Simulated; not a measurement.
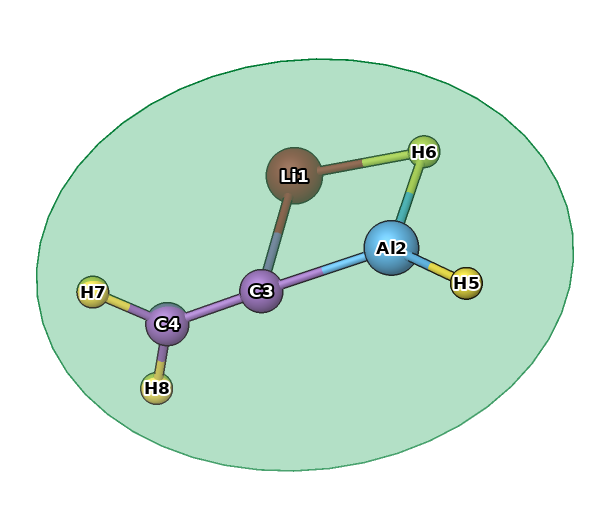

A disc through the centre of mass is drawn in. Distant atoms are faded towards the background colour. Computed geometry: PBE0-D4/def2-TZVP optimisation. No frequency run is at hand to confirm it as a minimum.

> Is the plane of the disc a mirror plane of the structure?

No. The point group is Cs, with 1 mirror plane, and this plane isn't one of its mirror planes.

Timing: the PBE0-D4/def2-TZVP run behind this (8 atoms in its input) took 11 s (wall time) on 2 threads of AMD EPYC 9B45. The host was shared, so the time is rough. The program was a development build.
